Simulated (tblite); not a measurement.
## Property calculation of Si₃H₇ (charge +1)

Si₃H₇, charge +1, computed with GFN2-xTB, R-SCC, GBSA solvent water (tblite 0.8.0).

The geometry is that of the parent species in another charge or spin state. The geometry comes from this level: PBE0-D4/def2-TZVP.

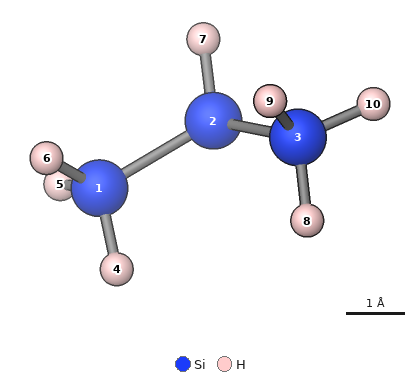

*The structure (ball-and-stick view, seen at a tilt; atoms are numbered from 1 in the order of the input).*

Bond lengths as drawn: H–Si 1.49 Å and Si–Si 2.32 Å.

### Input file (job.py)
```python
import json
import numpy as np
from tblite.interface import Calculator
from tblite.interface import symbols_to_numbers

geometry = """
Si    -1.326900     0.854900    -1.209200
Si     0.719400    -0.131600    -0.719600
Si     1.000400    -1.003300     1.416100
H     -2.411900    -0.065200    -0.777100
H     -1.443700     1.089800    -2.673000
H     -1.505500     2.157900    -0.508900
H      1.885800     0.672200    -1.184600
H     -0.178100    -1.849500     1.741300
H      1.115000     0.064100     2.449300
H      2.228500    -1.840300     1.468800
"""
lines = [l.split() for l in geometry.strip().splitlines()]
symbols = [l[0] for l in lines]
numbers = np.array(symbols_to_numbers(symbols))
positions = np.array([l[1:4] for l in lines], float) / 0.5291772

calculator = Calculator("GFN2-xTB", numbers, positions, charge=1, uhf=0)
calculator.set("accuracy", 0.3)
calculator.add("gbsa-solvation", "water")
calculator.add("bond-orders")
calculator.add("molecular-multipoles")
result = calculator.singlepoint()

thr = 0.2
print(f"total energy: {result.get('energy') * 27.211386:.8f} eV")
eps = np.atleast_2d(result.get("orbital-energies")) * 27.211386
occ = np.atleast_2d(result.get("orbital-occupations"))
filled = occ.sum(axis=0) if eps.shape[0] == 1 else occ[0]
homo = np.nonzero(filled > 0.5)[0].max()
print(f"HOMO {eps[0, homo]:.4f} eV")
if homo + 1 < eps.shape[1]:
    print(f"LUMO {eps[0, homo + 1]:.4f} eV, gap {eps[0, homo + 1] - eps[0, homo]:.4f} eV")
mu = result.get("dipole") * 2.541746
print(f"dipole: {np.linalg.norm(mu):.4f} D, components " + " ".join(f"{c:.4f}" for c in mu))
q = result.get("charges")
print("atom     charge    atomic energy/Eh")
for i, (s, e) in enumerate(zip(symbols, result.get("energies"))):
    print(f"{s:<2}{i + 1:<3} {q[i]:9.4f} {e:14.6f}")
bo = result.get("bond-orders")
bo = bo[..., 0] if bo.ndim == 3 else bo
print("Wiberg-Mayer bond orders above {}:".format(thr))
for i in range(len(symbols)):
    for k in range(i):
        if bo[i, k] > thr:
            print(f"  {symbols[k]}{k + 1}-{symbols[i]}{i + 1}  {bo[i, k]:.3f}")
print("traceless quadrupole (xx xy yy xz yz zz, e bohr^2):", np.round(result.get("quadrupole"), 4))
out = {k: np.asarray(result.get(k)).tolist() for k in ("energy", "gradient", "charges", "dipole", "orbital-energies", "orbital-occupations", "bond-orders", "energies", "quadrupole")}
out.update(symbols=symbols, positions=(positions * 0.529177210903).tolist())
json.dump(out, open("results.json", "w"))
```

Run on 1 thread of Intel Xeon (Granite Rapids), 192 GiB of memory available, shared host.

Run as:
```bash
python job.py
```

### The program's output
```
------------------------------------------------------------
  cycle        total energy    energy error   density error
------------------------------------------------------------
      1     -8.295429462498  -8.3661305E+00   3.0538579E-01
      2     -8.358494288107  -6.3064826E-02   2.5566914E-01
      3     -8.360568952220  -2.0746641E-03   1.1592950E-01
      4     -8.358939742072   1.6292101E-03   5.8095869E-02
      5     -8.362970999988  -4.0312579E-03   1.0087287E-02
      6     -8.363081333509  -1.1033352E-04   6.3194799E-03
      7     -8.363147271264  -6.5937755E-05   2.1128843E-03
      8     -8.363147702279  -4.3101561E-07   1.0725329E-03
      9     -8.363148607454  -9.0517488E-07   3.7640266E-04
     10     -8.363148786278  -1.7882340E-07   6.6728023E-05
     11     -8.363148786217   6.0833116E-11   3.8655660E-05
     12     -8.363148790630  -4.4128896E-09   9.1421363E-06
     13     -8.363148790729  -9.9198871E-11   1.7606426E-06
------------------------------------------------------------

 total:                                   0.007 sec
total energy: -227.57286992 eV
HOMO -11.0802 eV
LUMO -9.3199 eV, gap 1.7603 eV
dipole: 2.5360 D, components 1.7964 -0.3155 -1.7620
atom     charge    atomic energy/Eh
Si1      0.4009      -1.692753
Si2      0.4384      -1.593888
Si3      0.4009      -1.692763
H 4     -0.0470      -0.487232
H 5     -0.0426      -0.485373
H 6     -0.0501      -0.490556
H 7      0.0391      -0.457425
H 8     -0.0470      -0.487241
H 9     -0.0501      -0.490553
H 10    -0.0426      -0.485366
Wiberg-Mayer bond orders above 0.2:
  Si1-Si2  0.873
  Si2-Si3  0.873
  Si1-H4  0.877
  Si1-H5  0.879
  Si1-H6  0.882
  Si2-H7  0.908
  Si3-H8  0.877
  Si3-H9  0.882
  Si3-H10  0.879
traceless quadrupole (xx xy yy xz yz zz, e bohr^2): [-0.2103 -4.928  -1.3335  2.245  -3.3365  1.5438]
```

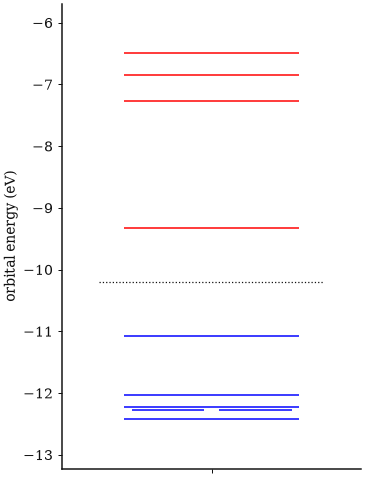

*Orbital energies near the frontier; the dotted line parts filled from empty levels, and levels within 0.02 eV of each other stand side by side.*

Highest filled −11.08 eV, lowest empty −9.32 eV, 1.76 eV apart.

### Results in brief

| quantity | value |
| --- | --- |
| outcome | converged |
| total energy | −8.363149 hartree |
| basis functions | 34 |
| largest force | 1.253 eV/Å |
| HOMO | −11.08 eV |
| LUMO | −9.32 eV |
| peak memory | 0.11 GiB |

### Remarks

Settings noted for this run: accuracy; solvent; solvent_model.

The tblite run behind this (10 atoms in its input) took 0.16 s of wall time on one thread of Intel Xeon 6975P-C (Granite Rapids). The machine was shared with other jobs.
